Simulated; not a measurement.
# 1T-ZrS2 monolayer in a perpendicular field, part 3 of 3

What dipole does a perpendicular field induce in the 1T-ZrS2 monolayer, and does the gap follow? A positive field points along +c.

Plane-wave DFT, r2SCAN-D4, built-in PAW.

So far, gap on the k-mesh (eV): 1.57 in steps 3, 4, 5, 6 and 7.

## Step 9: Relaxing in the field, field 0.1 V/Å

This step: plane-wave DFT, r2SCAN-D4, built-in PAW.

Now the atoms may follow the field. A weak field makes forces of meV/Å to tens of meV/Å, so the force tolerance is set well below the usual one.

File input.yaml:

```yaml
crystal:
  lattice:
    - [3.6854089062, 0.0, 0.0]
    - [-1.8427044531, 3.1916577361, 0.0]
    - [0.0, 0.0, 20.8738351045]
  atoms:
    - { symbol: S, position: [0.6666666667, 0.3333333333, 0.4311617848] }
    - { symbol: Zr, position: [0.0, 0.0, 0.5] }
    - { symbol: S, position: [0.3333333333, 0.6666666667, 0.5688382152] }
kpoints:
  mp_grid: { grid: [12, 12, 1] }
hamiltonian:
  xc: r2scan
  dispersion: d4
scf:
  occupations: { method: fermi_dirac, width: 0.02585 }
  convergence: { dr2_threshold: 1.0e-10 }
efield:
  axis: 3
  dipole_correction: true
  ramp_position: 0.97
  ramp_width: 0.06
  amplitude: 0.1
relax:
  f_tol: 0.001
  max_steps: 60
output:
  write_potential: true
  write_density: true
  volumetric_format: npy
```

The run is started by

```bash
dft run input.yaml --threads 4 --pin off --max-ram 6144MiB --backend cpu --events-out ev --progress --plain --runs-dir out
```

Numbers of over 12 decimals in the logs are rounded to 6 here.

The program printed:

```text
[...]
Crystal: 3 atoms, lattice volume = 245.530 Å³
Basis set: ecut = 500 eV, 6257 PW (Γ), exchange–correlation on 108×108×640 points (64 copies of the dense FFT grid, shifted against one another)
Bands: 16, of which v1, the nominal top of the filled ones, is band 12 counted from 1 (11 counted from 0)
Symmetry: 6 space group operations
k-points: 19 of 144 (time reversal used)
[...]
SCF iter   1: F=—  HF=-6012.169788 eV  |F-HF|=—  |Δ(HF+E_count)|=         —  Δρ=4.07e-3  dr2=1.32e-1  dr2_τ=3.52e-2  ethr=1.77e-3  p=-0.000 e·Å  D=-4.87e-6 V/Å  ΔV_dip=0.00 eV  dr2_dipole=1.35e-2  V_vac-E_F(+/−)=6.65/4.79 eV  ⟨swp⟩=8.8  Hψ=2123  notcnv=0
[...]
SCF iter  11: F=-6012.182328 eV  HF=-6012.182328 eV  |F-HF|=4.18e-11  |Δ(HF+E_count)|=  4.05e-10  Δρ=8.82e-8  dr2=4.95e-11  dr2_τ=5.74e-12  ethr=1.00e-12  p=0.030 e·Å  D=2.22e-2 V/Å  ΔV_dip=-0.46 eV  dr2_dipole=1.78e-12  V_vac-E_F(+/−)=6.72/5.31 eV  ⟨swp⟩=8.5  Hψ=1814  notcnv=0
SCF 1 converged in 11 iterations: F = -6012.182328 eV  dr2 = 4.95e-11
[...]
relax step   1: F+E_penalty+E_count = -6012.18232793 eV  Δ(F+E_penalty+E_count) = +0.000e0 eV  max|allowed force component| = 4.475e-2 eV/Å  Δτ_max = 0.0000 Å  (11 SCF iters, accepted)
[...]
SCF iter   9: F=-6012.182357 eV  HF=-6012.182357 eV  |F-HF|=3.64e-11  |Δ(HF+E_count)|=  2.63e-10  Δρ=1.76e-7  dr2=5.21e-11  dr2_τ=7.92e-12  ethr=1.00e-12  p=0.032 e·Å  D=2.37e-2 V/Å  ΔV_dip=-0.49 eV  dr2_dipole=1.34e-12  V_vac-E_F(+/−)=6.70/5.33 eV  ⟨swp⟩=7.7  Hψ=1719  notcnv=0
SCF 2 converged in 9 iterations: F = -6012.182357 eV  dr2 = 5.21e-11
relax step   2: F+E_penalty+E_count = -6012.18235734 eV  Δ(F+E_penalty+E_count) = -2.942e-5 eV  max|allowed force component| = 3.172e-2 eV/Å  Δτ_max = 0.0030 Å  (9 SCF iters, accepted)
SCF iter   1: F=—  HF=-6012.182312 eV  |F-HF|=—  |Δ(HF+E_count)|=         —  Δρ=5.48e-5  dr2=4.28e-5  dr2_τ=1.05e-4  ethr=1.83e-6  p=0.032 e·Å  D=2.37e-2 V/Å  ΔV_dip=-0.49 eV  dr2_dipole=1.15e-5  V_vac-E_F(+/−)=6.70/5.33 eV  ⟨swp⟩=2.8  Hψ=733  notcnv=0
[...]
SCF iter   7: F=-6012.182388 eV  HF=-6012.182388 eV  |F-HF|=1.27e-11  |Δ(HF+E_count)|=  1.64e-11  Δρ=1.77e-7  dr2=6.63e-11  dr2_τ=9.28e-12  ethr=1.00e-12  p=0.031 e·Å  D=2.30e-2 V/Å  ΔV_dip=-0.48 eV  dr2_dipole=1.39e-14  V_vac-E_F(+/−)=6.71/5.32 eV  ⟨swp⟩=6.7  Hψ=2043  notcnv=0
SCF 3 converged in 7 iterations: F = -6012.182388 eV  dr2 = 6.63e-11
relax step   3: F+E_penalty+E_count = -6012.18238774 eV  Δ(F+E_penalty+E_count) = -3.039e-5 eV  max|allowed force component| = 1.928e-4 eV/Å  Δτ_max = 0.0013 Å  (7 SCF iters, accepted)
[...]
the band table was solved once a step of the walk had ended and its energy, with any forces and stress, was formed, with the checks that follow a solve (2124 applications of the Hamiltonian). They found nothing against the state; the energy, forces and stress were not computed again (output.eigenvalues in the input reference)
[...]
SCF iter   2: F=-6012.182388 eV  HF=-6012.182388 eV  |F-HF|=9.09e-12  |Δ(HF+E_count)|=  1.82e-12  Δρ=9.24e-8  dr2=2.70e-11  dr2_τ=9.69e-13  ethr=1.00e-12  p=0.031 e·Å  D=2.30e-2 V/Å  ΔV_dip=-0.48 eV  dr2_dipole=1.12e-13  V_vac-E_F(+/−)=6.71/5.32 eV  ⟨swp⟩=7.3  Hψ=1569  notcnv=0
SCF 4 converged in 2 iterations: F = -6012.182388 eV  dr2 = 2.70e-11
[...]
SCF converged after 2 iterations
Free energy (F): -6012.182388 eV
[...]
Internal energy: -6012.182388 eV  (E = F + TS)
E sigma→0 (E₀):  -6012.182388 eV
Fermi energy:    -2.286954 eV
Dipole field:    D = 0.023033 V/Å  (p = 0.031254 e·Å, saw-weighted, corrected)
Work function:   not extracted (applied field tilts the vacuum); planar V_es + V_field profile in the machine report
[...]
--- Forces (eV/Å), atoms counted from 1 ---
  atom   1  S     -0.00000000     0.00000000     0.00019643
  atom   2  Zr     0.00000000    -0.00000000    -0.00004691
  atom   3  S      0.00000000    -0.00000000    -0.00014146
  max |Σ_I F_I| component: 8.06e-6 eV/Å
--- Band table (eV; the first three rows and the last of 19) ---
  k-point 0: bands = [... 8 lower, -5.7981, -3.8292, -3.0627, -3.0627, -1.0307, -1.0307, 0.0341, 2.5979]
  k-point 1: bands = [... 8 lower, -5.7551, -3.6719, -3.4997, -3.2523, -0.9572, -0.7900, 0.1177, 2.2603]
  k-point 2: bands = [... 8 lower, -5.6480, -4.4158, -3.6126, -3.4179, -0.9826, -0.2977, 0.3472, 1.8753]
  k-point 18: bands = [... 8 lower, -6.1483, -4.8530, -4.8325, -4.5888, -0.3069, 0.5192, 0.5304, 2.6278]
--- Relaxed structure (3 steps of the walk, 3 accepted, 0 SCFs on fresh bases) ---
  F+E_penalty+E_count = -6012.18238774 eV   max|allowed force component| = 1.928e-4 eV/Å
  atoms:
    - { symbol: S, position: [0.666667, 0.333333, 0.431126] }
    - { symbol: Zr, position: [0, 0, 0.500085] }
    - { symbol: S, position: [0.333333, 0.666667, 0.568789] }
```

It took 20 s on 4 threads of Arm Neoverse V2, shared host; peak memory 0.91 GiB; 76 s of CPU time.

Hardly anything moved in the relaxation; the energy changed by under 0.2 meV an atom.

Numbers from this step:

```yaml
gap_on_the_k_mesh: 1.569 eV
dipole_along_the_normal: 0.03125 e·Å
```

The relaxation took 3 steps and lowered the energy by 6.0e-5 eV; the largest force on the free atoms ends at 1.9e-4 eV/Å.

The dipole is 0.0313 e·Å, and the gap on the mesh 1.569 eV.

## Step 10: Relaxing in the field, field -0.1 V/Å

The opposite sign, again from the field-free geometry; the difference of the two cancels what relaxes without a field.

input.yaml, as its differences from that of step 9:

```diff
@@ -22,3 +22,3 @@
   ramp_width: 0.06
-  amplitude: 0.1
+  amplitude: -0.1
 relax:
```

The program printed:

```text
[...]
Crystal: 3 atoms, lattice volume = 245.530 Å³
Basis set: ecut = 500 eV, 6257 PW (Γ), exchange–correlation on 108×108×640 points (64 copies of the dense FFT grid, shifted against one another)
Bands: 16, of which v1, the nominal top of the filled ones, is band 12 counted from 1 (11 counted from 0)
Symmetry: 6 space group operations
k-points: 19 of 144 (time reversal used)
[...]
k-point 18: bands = [... 8 lower, -6.1483, -4.8530, -4.8325, -4.5888, -0.3069, 0.5192, 0.5304, 2.6278]
--- Relaxed structure (3 steps of the walk, 3 accepted, 0 SCFs on fresh bases) ---
  F+E_penalty+E_count = -6012.18238774 eV   max|allowed force component| = 1.929e-4 eV/Å
  atoms:
    - { symbol: S, position: [0.666667, 0.333333, 0.431211] }
    - { symbol: Zr, position: [0, 0, 0.499915] }
    - { symbol: S, position: [0.333333, 0.666667, 0.568874] }
[key lines of the parts left out:]
SCF converged after 2 iterations
Free energy (F): -6012.182388 eV
Fermi energy:    -2.286954 eV
Dipole field:    D = -0.023033 V/Å  (p = -0.031254 e·Å, saw-weighted, corrected)
```

The job ended after 22 s (4 threads; peak memory 0.91 GiB).

Hardly anything moved in the relaxation; the energy changed by under 0.2 meV an atom.

Numbers from this step:

* dipole along the normal: -0.03125 e·Å

The relaxation took 3 steps and lowered the energy by 6.0e-5 eV; the largest force on the free atoms ends at 1.9e-4 eV/Å.

The dipole is -0.0313 e·Å, and the gap on the mesh 1.569 eV.

## Step 11: Response, atoms relaxed

This step: plane-wave DFT, r2SCAN-D4, built-in PAW; response to a field along the normal, atoms relaxed.

The same analysis on the two relaxed runs holds the ionic part too; their mesh is coarser, so small differences from the held value can come from that.

This step gave:

```
equivalent conductor thickness p/(ε₀AE) : 4.808 Å
```

The dipole of the cell by applied field:

```
applied field (V/Å)  dipole of the cell (e·Å)
            -0.1000                   -0.0313
             0.1000                    0.0313
```

Local field over the applied field, running mean. From the potentials at -0.1 and 0.1 V/Å; running mean over 2.5 Å. Table of local field over applied field by z:

```
z (Å)  local field over applied field
    5                           0.998
    6                           0.979
    7                           0.814
    8                           0.580
    9                           0.247
   10                          -0.123
   11                          -0.113
   12                           0.320
   13                           0.606
   14                           0.852
   15                           0.985
   16                           0.999
```

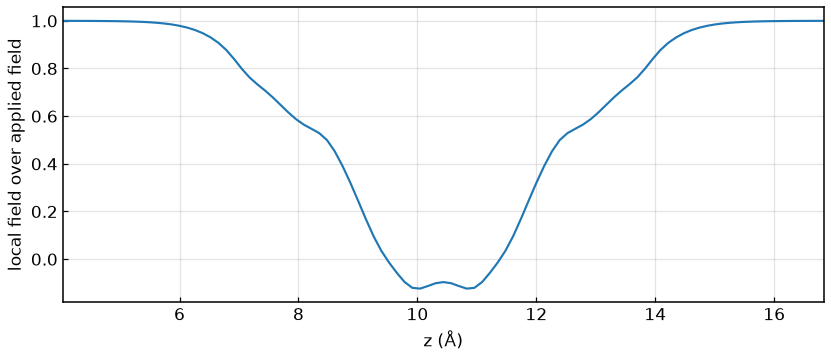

Local field over applied field, plotted against z.

Electrons, planar mean, per unit field. The induced electron density by z:

```
z (Å)  induced electron density (e/Å³ per V/Å)
    5                                   6.2e-6
    6                                   8.1e-5
    7                                   9.2e-4
    8                                  0.00564
    9                                  -6.6e-4
   10                                  -0.0187
   11                                   0.0210
   12                                   1.2e-4
   13                                 -0.00480
   14                                  -6.9e-4
   15                                  -5.9e-5
   16                                  -4.4e-6
```

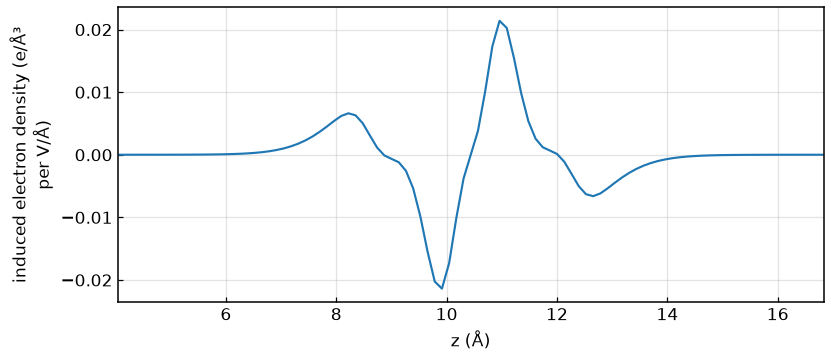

Induced electron density, plotted against z.

The induced dipole is that of a conductor 4.81 Å thick.

## Step 12: Varying the input

This step: plane-wave DFT, r2SCAN-D4, built-in PAW.

A run with a changed input: it repeats the earlier run at 0.1 V/Å with efield.dipole_correction from true to false.

input.yaml, the sections that differ from step 10:

```yaml
kpoints:
  mp_grid: { grid: [18, 18, 1] }
  band_path:
    path: [[0, 0, 0], [0.5, 0, 0], [0.33333333, 0.33333333, 0], [0, 0, 0]]
    npoints: 16
efield:
  axis: 3
  dipole_correction: false
  ramp_position: 0.97
  ramp_width: 0.06
  amplitude: 0.1
# crystal, hamiltonian, scf, output: as in step 10
# relax: removed
```

The program printed:

```text
[...]
Crystal: 3 atoms, lattice volume = 245.530 Å³
Basis set: ecut = 500 eV, 6257 PW (Γ), exchange–correlation on 108×108×640 points (64 copies of the dense FFT grid, shifted against one another)
Bands: 16, of which v1, the nominal top of the filled ones, is band 12 counted from 1 (11 counted from 0)
Symmetry: 6 space group operations
k-points: 37 of 324 (time reversal used)
[...]
SCF iter   1: F=—  HF=-6012.169905 eV  |F-HF|=—  |Δ(HF+E_count)|=         —  Δρ=4.07e-3  dr2=1.31e-1  dr2_τ=3.52e-2  ethr=1.77e-3  p=-0.000 e·Å  V_vac-E_F(+/−)=6.66/4.79 eV  ⟨swp⟩=8.6  Hψ=4118  notcnv=0
[...]
SCF iter  11: F=-6012.182783 eV  HF=-6012.182783 eV  |F-HF|=5.46e-12  |Δ(HF+E_count)|=  2.49e-10  Δρ=3.43e-8  dr2=4.21e-12  dr2_τ=6.50e-13  ethr=1.00e-12  p=0.039 e·Å  V_vac-E_F(+/−)=6.92/5.11 eV  ⟨swp⟩=3.2  Hψ=1578  notcnv=0
SCF 1 converged in 11 iterations: F = -6012.182783 eV  dr2 = 4.21e-12
[...]
SCF converged after 11 iterations
Free energy (F): -6012.182783 eV
[...]
Internal energy: -6012.182783 eV  (E = F + TS)
E sigma→0 (E₀):  -6012.182783 eV
Fermi energy:    -2.291608 eV
Dipole field:    D = 0.028462 V/Å  (p = 0.038620 e·Å, saw-weighted)
Work function:   not extracted (applied field tilts the vacuum); planar V_es + V_field profile in the machine report
[...]
--- Band table (eV; the first three rows and the last of 37) ---
  k-point 0: bands = [... 8 lower, -5.7977, -3.8294, -3.0628, -3.0628, -1.0308, -1.0308, 0.0332, 2.5969]
  k-point 1: bands = [... 8 lower, -5.7781, -3.7506, -3.2738, -3.1540, -0.9865, -0.9165, 0.0699, 2.4184]
  k-point 2: bands = [... 8 lower, -5.7238, -3.7942, -3.5648, -3.3687, -0.9447, -0.6366, 0.1815, 2.1012]
  k-point 36: bands = [... 8 lower, -6.1485, -4.8611, -4.8248, -4.5890, -0.3068, 0.5220, 0.5267, 2.6262]
```

Wall time 17 s (4 threads); peak memory 0.93 GiB; 63 s of CPU time.

```
                               quantity  this run  earlier run  difference
          dipole along the normal (e·Å)   0.03862      0.03006      0.0086
                gap along the path (eV)     1.568        1.568      1.9e-5
smallest direct gap along the path (eV)     2.032        2.032      5.0e-6
                 gap on the k-mesh (eV)     1.568        1.568      1.9e-5
```

With the dipole correction off, the periodic images add a field of their own to the typed one.

What moves beyond 0.01 in its unit (for the dipole 0.5 % and 5e-5 e·Å): dipole along the normal (+0.00856 e·Å).

These numbers are not those of the isolated slab.

## Step 13: Outcome

| Property | Result |
| --- | --- |
| gap without field | 1.57 eV |
| ionisation energy, upper face | 6.80 eV |
| electron affinity, upper face | 5.24 eV |
| equivalent conductor thickness, atoms held | 4.62 Å |
| equivalent conductor thickness, atoms relaxed | 4.81 Å |

In words: The induced dipole equals that of a perfect conductor 4.62 Å thick, while the outer atoms lie 2.87 Å apart; an out-of-plane ε follows only once a thickness t is chosen, by 1 − 1/ε = 4.62 Å / t. The gap stays within 0.01 eV of 1.57 eV over the fields run, up to 0.5 V/Å in size. Letting the atoms follow the field adds 0.18 Å to the equivalent conductor thickness: the ionic part of the response. Semilocal functionals give gaps that are too small, and excitons are not included. Spin-orbit coupling is left out.

[Logs are printed without paths, hosts, clocks, repeated set-up lines and the standing remarks that a program may print on its own settings, such as how far it seeks lower states.]

[Hosts, paths, dates, database ids (printed as entryN), source tags and the programs' standing remarks are cut or masked in the printed files.]

[Maps of the electrostatic potential energy from the program leave out the sawtooth potential of an applied field or a dipole correction, so their vacuum need not be flat; planar profiles and work functions include it.]
